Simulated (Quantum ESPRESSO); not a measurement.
# TiC (Fm-3m): coupling and resistivity with EPW

How strongly do phonons scatter the electrons of TiC (Fm-3m), and how dense must the meshes be?

Calculated with Quantum ESPRESSO 7.5; DFT LDA, scalar-relativistic, plane waves, PseudoDojo 0.4.1 norm-conserving pseudopotentials.

### Step 1. The starting structure

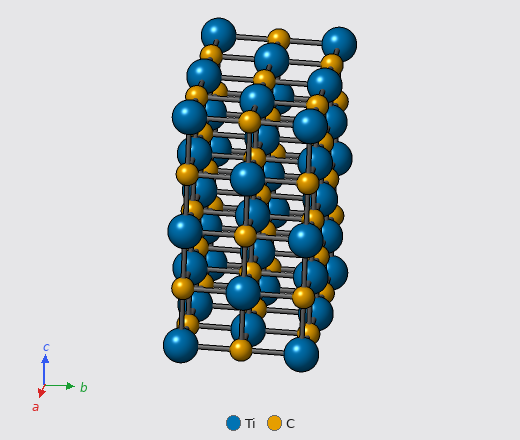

Start, viewed slightly off an axis; titanium blue, carbon orange. 2×1×2 cells are drawn. This picture shows the conventional cell, with its axes. Some periodic images of atoms are drawn too.

### Step 2. Relaxation

The cell is relaxed under the functional used for all that follows.

File relax.in:

```
&control
   calculation = 'vc-relax'
   prefix = 'x'
   outdir = './tmp'
   pseudo_dir = './pseudo'
   tprnfor = .true.
   tstress = .true.
   etot_conv_thr = 1.0d-05
   forc_conv_thr = 4.0d-04
/
&system
   ibrav = 0
   nat = 2
   ntyp = 2
   ecutwfc = 84.0
   occupations = 'smearing'
   smearing = 'mv'
   degauss = 0.02
/
&electrons
   conv_thr = 1.0d-11
/
&ions
/
&cell
   press_conv_thr = 0.4
/
ATOMIC_SPECIES
 Ti     47.8670  Ti.upf
 C      12.0110  C.upf
CELL_PARAMETERS angstrom
     0.000000000    2.159300000    2.159300000
     2.159300000    0.000000000    2.159300000
     2.159300000    2.159300000    0.000000000
ATOMIC_POSITIONS crystal
 Ti     0.000000000   0.000000000   0.000000000
 C      0.500000000   0.500000000   0.500000000
K_POINTS automatic
 9 9 9 0 0 0
```

Command:

```
> OMP_NUM_THREADS=1 mpirun -n 8 pw.x -nk 8 -in relax.in > relax.out
```

Log:

```text
Program PWSCF v.7.5

     This program is part of the open-source Quantum ESPRESSO suite
     for quantum simulation of materials; please cite
         "P. Giannozzi et al., J. Phys.:Condens. Matter 21 395502 (2009);
         "P. Giannozzi et al., J. Phys.:Condens. Matter 29 465901 (2017);
         "P. Giannozzi et al., J. Chem. Phys. 152 154105 (2020);
     in publications or presentations arising from this work. More details at

     Message from routine setup:
     using ibrav=0 with symmetry is DISCOURAGED, use correct ibrav instead

     G-vector sticks info
     --------------------
     sticks:   dense  smooth     PW     G-vecs:    dense   smooth      PW
     Sum         769     769    241                14163    14163    2421

     Using Slab Decomposition

     bravais-lattice index     =            0
     lattice parameter (alat)  =       5.7707  a.u.
     unit-cell volume          =     135.8831 (a.u.)^3
     number of atoms/cell      =            2
     number of atomic types    =            2
     number of electrons       =        16.00
     number of Kohn-Sham states=           12
     kinetic-energy cutoff     =      84.0000  Ry
     charge density cutoff     =     336.0000  Ry
     scf convergence threshold =      1.0E-11
     mixing beta               =       0.7000
     number of iterations used =            8  plain     mixing
     energy convergence thresh.=      1.0E-05
     force convergence thresh. =      4.0E-04
     press convergence thresh. =      4.0E-01
     Exchange-correlation= SLA  PW   NOGX NOGC
                           (   1   4   0   0   0   0   0)
     nstep                     =           50

     celldm(1)=   5.770678  celldm(2)=   0.000000  celldm(3)=   0.000000
     celldm(4)=   0.000000  celldm(5)=   0.000000  celldm(6)=   0.000000

     crystal axes: (cart. coord. in units of alat)
               a(1) = (   0.000000   0.707107   0.707107 )
               a(2) = (   0.707107   0.000000   0.707107 )
               a(3) = (   0.707107   0.707107   0.000000 )
[...]
estimated scf accuracy    <       0.00000749 Ry
     estimated scf accuracy    <       0.00000099 Ry
     estimated scf accuracy    <       0.00000106 Ry
     estimated scf accuracy    <       0.00000100 Ry
     estimated scf accuracy    <       0.00000504 Ry
     estimated scf accuracy    <       0.00000594 Ry
     estimated scf accuracy    <       0.00000711 Ry
     estimated scf accuracy    <       0.00000957 Ry
     estimated scf accuracy    <       0.00001113 Ry
     estimated scf accuracy    <       0.00002555 Ry
     estimated scf accuracy    <       0.00000021 Ry
     estimated scf accuracy    <          9.4E-10 Ry
     estimated scf accuracy    <          1.7E-09 Ry
     estimated scf accuracy    <          9.2E-11 Ry
     estimated scf accuracy    <          5.9E-11 Ry
     estimated scf accuracy    <          3.0E-10 Ry
     estimated scf accuracy    <          2.5E-10 Ry
     estimated scf accuracy    <          1.7E-10 Ry
     estimated scf accuracy    <          9.2E-12 Ry
     estimated scf accuracy    <          1.9E-12 Ry
     the Fermi energy is    15.2581 ev
!    total energy              =    -130.89652111 Ry
     estimated scf accuracy    <          5.5E-14 Ry
     convergence has been achieved in  27 iterations
          total   stress  (Ry/bohr**3)                   (kbar)     P=       -0.26
   JOB DONE.
```

Run time: 17 s. Hardware: 8 MPI ranks of Arm Neoverse V1, shared host.

This step gave:

```yaml
free_energy: -1780.9379 eV
pressure: -0.02600 GPa
volume_per_atom: 9.684 Å³/atom
```

The volume ends at 9.684 Å³ an atom, -3.8 % from the start.

### Step 3. Ground state

Linear response needs a tightly converged ground state.

File scf.in:

```
&control
   calculation = 'scf'
   prefix = 'x'
   outdir = './tmp'
   pseudo_dir = './pseudo'
   tprnfor = .true.
   tstress = .true.
/
&system
   ibrav = 0
   nat = 2
   ntyp = 2
   ecutwfc = 84.0
   occupations = 'smearing'
   smearing = 'mv'
   degauss = 0.02
/
&electrons
   conv_thr = 1.0d-12
/
ATOMIC_SPECIES
 Ti     47.8670  Ti.upf
 C      12.0110  C.upf
CELL_PARAMETERS angstrom
     0.000000000    2.131464100    2.131464100
     2.131464100    0.000000000    2.131464100
     2.131464100    2.131464100    0.000000000
ATOMIC_POSITIONS crystal
 Ti     0.000000000   0.000000000   0.000000000
 C      0.500000000   0.500000000   0.500000000
K_POINTS automatic
 9 9 9 0 0 0
```

Command:

```
> OMP_NUM_THREADS=1 mpirun -n 8 pw.x -nk 8 -in scf.in > scf.out
```

Log:

```text
[banner, memory and clock lines left out]
[...]
number of Kohn-Sham states=           12
     number of k points=    35  Marzari-Vanderbilt smearing, width (Ry)=  0.0200
     estimated scf accuracy    <       0.76798330 Ry
     estimated scf accuracy    <       3.01671030 Ry
     estimated scf accuracy    <       0.01756145 Ry
     estimated scf accuracy    <       0.00784582 Ry
     estimated scf accuracy    <       0.00300970 Ry
     estimated scf accuracy    <       0.00085965 Ry
     estimated scf accuracy    <       0.00003397 Ry
     estimated scf accuracy    <       0.00000330 Ry
     estimated scf accuracy    <       0.00000191 Ry
     estimated scf accuracy    <       0.00000266 Ry
     estimated scf accuracy    <       0.00000071 Ry
     estimated scf accuracy    <          1.1E-09 Ry
     estimated scf accuracy    <       0.00000001 Ry
     estimated scf accuracy    <          3.2E-09 Ry
     estimated scf accuracy    <          2.7E-09 Ry
     estimated scf accuracy    <          1.2E-09 Ry
     estimated scf accuracy    <          3.0E-10 Ry
     the Fermi energy is    15.2581 ev
!    total energy              =    -130.89652111 Ry
     estimated scf accuracy    <          5.4E-13 Ry
     convergence has been achieved in  18 iterations
          total   stress  (Ry/bohr**3)                   (kbar)     P=       -0.26
```

Run time: 4.6 s. Hardware: 8 MPI ranks.

Numbers from this step:

```yaml
fermi_energy: 15.26 eV
```

The Fermi level lies at 15.26 eV and the pressure is -0.026 GPa.

(Continued in part 2 of 5.)

[The logs of pw.x and epw.x are selected lines.]

[Logs are printed without paths, hosts, clocks, repeated set-up lines and the standing remarks that a program may print on its own settings, such as how far it seeks lower states.]

[Hosts, paths, dates, database ids (printed as entryN), source tags and the programs' standing remarks are cut or masked in the printed files.]
